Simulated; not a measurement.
The input:

```
crystal:
  lattice:
    - [2.354118, 4.077447, 0.0]
    - [-2.354118, 4.077447, 0.0]
    - [0.0, -2.718298, 4.883603]
  atoms:
    - { symbol: Os, position: [0.0, 0.0, 0.0] }
    - { symbol: Os, position: [0.5, 0.5, 0.5] }
    - { symbol: "N", position: [0.95, 0.25, 0.75] }
    - { symbol: "N", position: [0.55, 0.95, 0.75] }
    - { symbol: "N", position: [0.25, 0.55, 0.75] }
    - { symbol: "N", position: [0.05, 0.75, 0.25] }
    - { symbol: "N", position: [0.45, 0.05, 0.25] }
    - { symbol: "N", position: [0.75, 0.45, 0.25] }
    - { symbol: B, position: [0.25, 0.25, 0.75] }
    - { symbol: B, position: [0.75, 0.75, 0.25] }
  symmetry: { tolerance: 0.0003 }
kpoints:
  mp_grid: { grid: [8, 8, 7], shift: [0, 0, 0] }
  band_path:
    path:
      - [0.28169613, -0.43660774, 0.21830387]
      - [0.5, 0.0, 0.0]
      - [0.0, 0.0, 0.0]
      - [0.35915193, -0.35915193, 0.0]
    npoints: 17
magnetization:
  spin_polarized: false
scf:
  occupations: { method: fermi_dirac }
  lower_state_search: "off"
  max_iter: 200
hamiltonian:
  pseudopotentials: { kind: paw }
  xc: pbesol
basis:
  ecutwfc: 420
  fft_grid_basis: typed
output:
  forces: true
  stress: true
  eigenvalues: true
  bader: true
  populations: true
  elf: true
  write_potential: true
  volumetric_format: npy
  dos:
    e_range: [-12, 8]
    de: 0.05
    projected: { site_lists: { B: [B], "N": ["N"], Os: [Os] } }
checkpoint:
  read: saved_state
```

Predict the main features of the band structure. The path is H0–L–Γ–S0.

A metal: 3 bands cross the Fermi level along this path. The last band that the electron count would fill rises to 0.20 eV above the Fermi level between L and Γ, leaving holes there, and the next band dips to 0.40 eV below it at S0, holding electrons: an overlap of 0.60 eV. Bands cross the Fermi level on every line of the path. At H0 the nearest levels lie 0.67 eV below and 0.30 eV above the Fermi level.

The structure was built from a prototype or by substitution, so it need not be a known phase. The atoms aren't at rest in this cell (largest force 2.8 eV/Å), so the relaxed material can differ. The cell is at −10 GPa in this functional. Spin-orbit coupling is left out, which matters for Os.

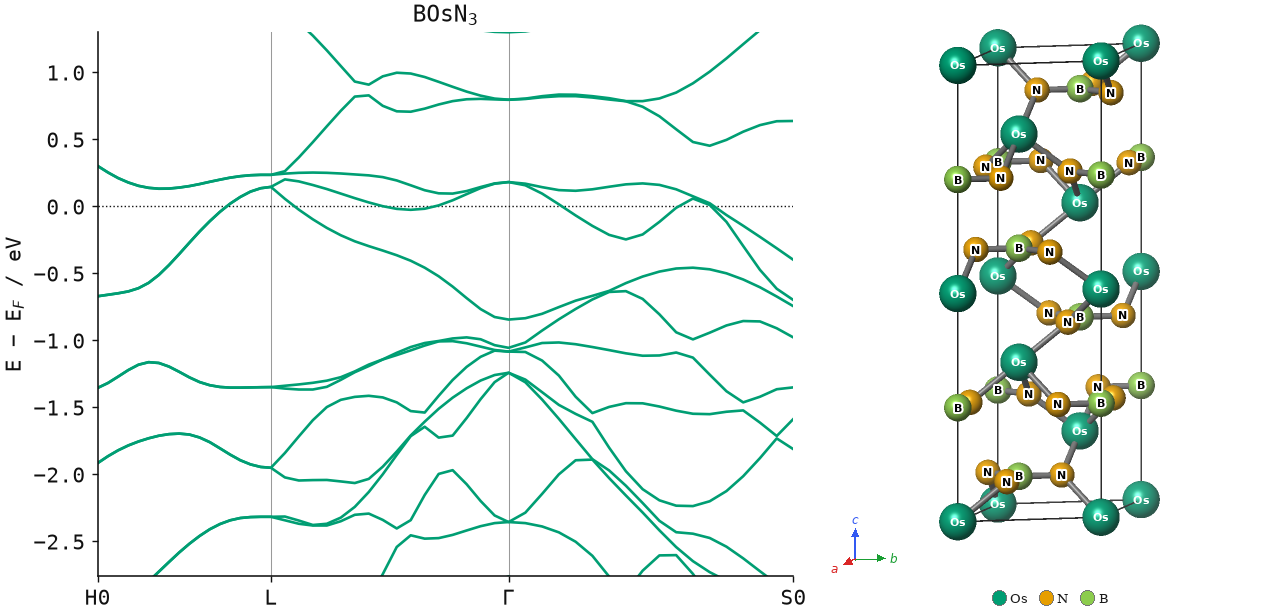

Band structure, beside the structure. Energies are counted from the Fermi level.

Timing: the run behind this (10 atoms in its input) took 94 s on one thread (processor not recorded). The program was a development build.
